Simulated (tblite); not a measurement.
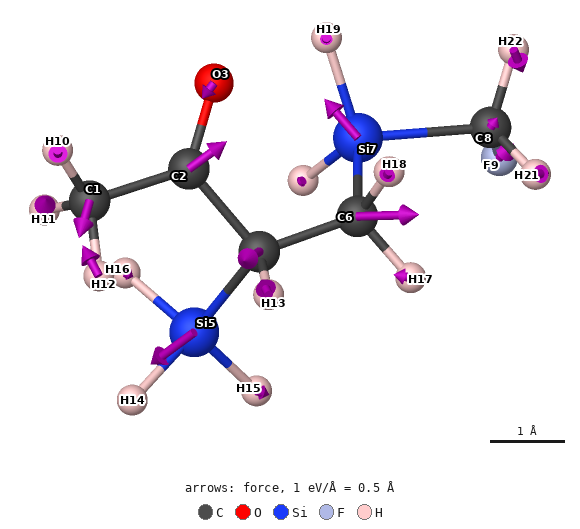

Starting geometry of C5H13FOSi2 with the computed forces as purple arrows. The picture is a ball-and-stick view, seen at a tilt.

Method: tblite 0.8.0, GFN2-xTB geometry optimisation, gas phase. 

**Is this structure relaxed? If not, where do the atoms go?**

It isn't relaxed: the largest force vector, on a C atom, is 1.90 eV/Å. The final displacements have little in common with the starting forces (cosine between the two patterns 0.13). The energy falls by 18.3 kcal/mol in 141 geometry steps. The atom that moves furthest after the best rigid fit is an H atom (1.08 Å). Largest moves by element: H 1.08 Å, F 0.96 Å, O 0.74 Å, Si 0.54 Å, C 0.26 Å. Some distances before and after: O–Si 3.015 → 2.324 Å, C–Si 1.845 → 1.933 Å, C–Si 1.854 → 1.913 Å, C–Si 1.881 → 1.935 Å. Among the angles between lasting bonds that change: C–Si–H 115.6° → 106.1°, H–C–H 114.2° → 107.5°, C–Si–H 108.8° → 115.4°. Among other motions, groups turn about C–Si by about 60°, C–Si by about 25°, C–C by about 25°. The run took 2.6 s on 1 thread of Arm Neoverse N1, on a shared host.
